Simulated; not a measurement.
```sh
dft run in.yaml --threads 2 --pin off --events-out ev --progress --plain --max-ram 4352MiB
```

```yaml
crystal:
  periodic: [false, false, false]
  atoms:
    - {symbol: C, position_ang: [-0.344217, -1.717984, -0.159165]}
    - {symbol: C, position_ang: [-0.195310, -0.411488, -0.035654]}
    - {symbol: Si, position_ang: [-0.042453, 1.316315, -0.064251]}
    - {symbol: H, position_ang: [-1.303095, -2.223402, -0.000036]}
    - {symbol: H, position_ang: [0.484195, -2.387741, -0.414846]}
    - {symbol: H, position_ang: [0.318460, 1.456233, 1.432717]}
basis:
  gaussian: {orbitals: "def2-TZVPPD.json"}
total_charge: -1
hamiltonian: {xc: {name: wB97M-V}}
```

Describe the molecule in this file.

The species is C₂H₃Si⁻. This geometry has Cs symmetry. Coordination: 1 C trigonal planar; 1 C linear; 1 Si bent.

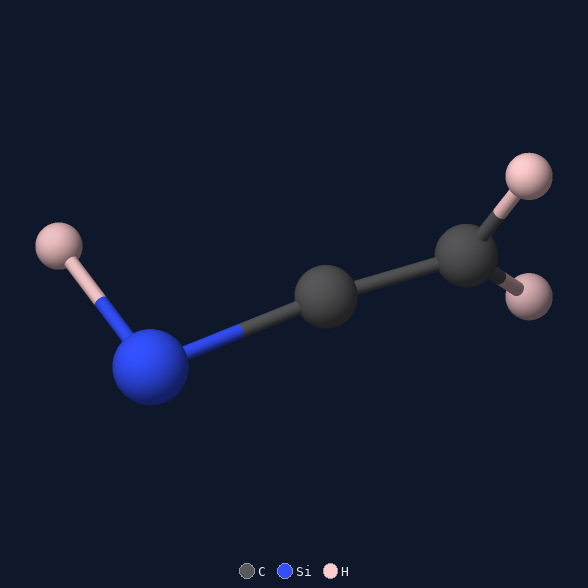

Cost: the wB97M-V/def2-TZVPPD run behind this (6 atoms in its input) took 7 s (wall time) on 2 threads of Intel Xeon Platinum 8259CL. The host was shared, so the time is rough. The program was a development build.
